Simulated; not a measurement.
# How the Cu(100) surface relaxes

A slab of four planes of Cu, cut to show its Cu(100) face. The atoms were relaxed with PBE. Deeper planes are drawn paler.

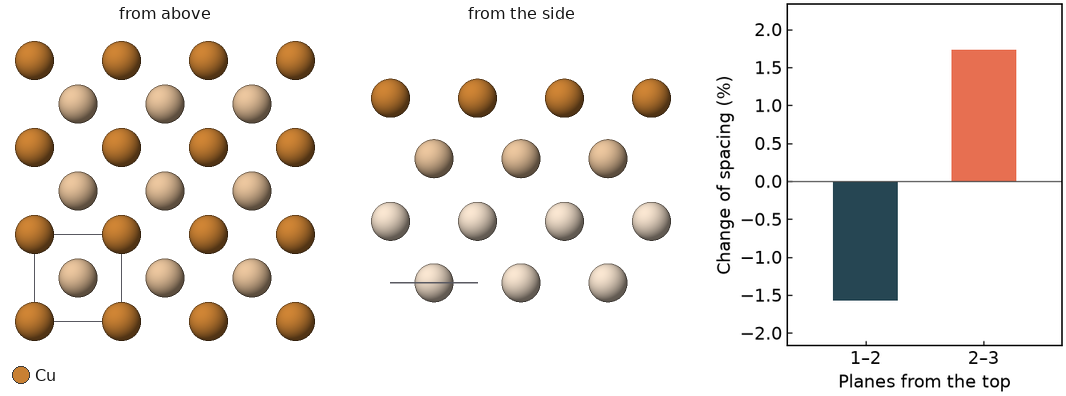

Before relaxing, all planes stood 1.805 Å apart, as in the crystal. The two lowest planes were held in place. The outermost spacing shrinks to 1.777 Å, by 1.6 %, and the one below it grows by 1.7 %. A surface atom has eight nearest neighbours, an atom inside the crystal twelve. On many metal surfaces this lack draws the outermost plane inward. The slab is thin and keeps the crystal's measured lattice constant in the plane, not the one that PBE would give, so the percentages describe this slab better than a thick crystal.

Measured cost: 19 s on 4 threads of Arm Neoverse V1, shared host (relaxation of atoms, PBE, Cu, 4 atoms, k-mesh 12×12×1, cutoff 420 eV).
